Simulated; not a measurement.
# Diamond(111) ending in CF₃, face by face

A diamond(111) slab of 6 atomic planes whose upper face ends in CF₃ on 25 % of the surface atoms and hydrogen on the rest, and whose lower face ends in hydrogen (a = 2.522 Å in the plane for the 1 × 1 cell; the run's own cell, to which the k-points belong, is 2 × 2). Each panel weighs the states by their share in the outer region on that side and the vacuum beyond, unfolded onto the zone of the 1 × 1 surface cell. Calculated with the PBE functional (a plane-wave cutoff of 420 eV and 6 × 6 × 1 k-points). Zero is the highest filled state on the path.

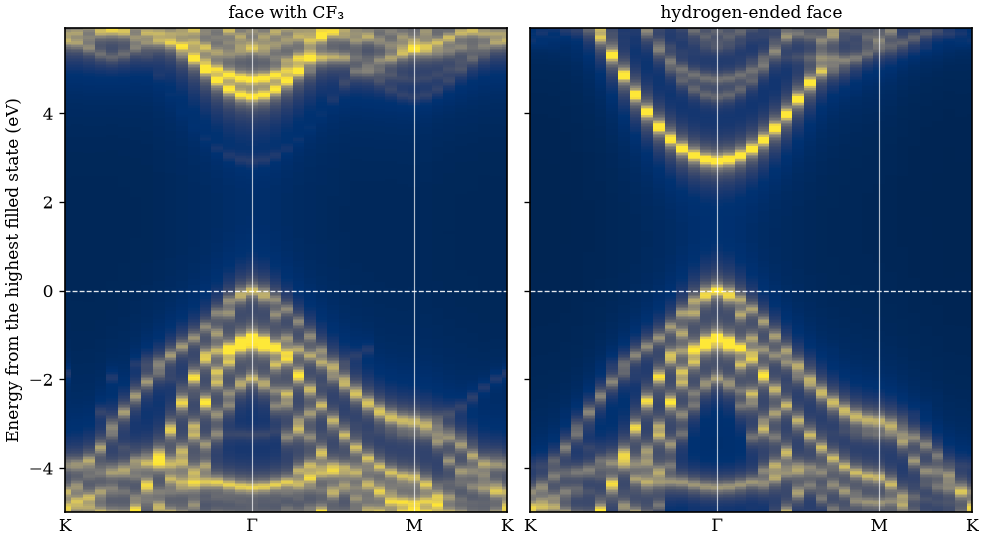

Some levels keep to one side. These, for example, have over 60 % of the weight in the outer layers of one face and under 10 % in those of the other:

| held by | point | energy (eV) | share there (%) | share at the other face (%) |
| --- | --- | --- | --- | --- |
| face with CF₃ | M | −4.96 | 96 | 2 |
| face with CF₃ | K | 5.63 | 82 | 4 |
| face with CF₃ | K | 5.81 | 77 | 3 |
| hydrogen-ended face | Γ | 2.93 | 86 | 1 |

The region with CF₃ holds two atomic planes of diamond and that of the other face three, so diamond's own bands carry less weight in the former. For comparison, half of the levels shown have more than 26 % of their weight in the outer layers with CF₃ and more than 30 % in those of the other face. In so thin a slab bulk bands appear as separate lines too, which reach both faces. Empty levels, the lowest ones included, can lie mostly in the vacuum beyond the atoms, which counts to the nearer face. For this picture levels are drawn 200 meV wide (full width at half height); bright means much weight. Each panel has its own colour scale. Spin–orbit coupling is left out.

Run time: 55 s on 8 threads of Arm Neoverse V1, shared host (SCF, states at listed k-points and DOS, PBE, H7C25F3, 35 atoms, k-mesh 6×6×1, cutoff 420 eV).
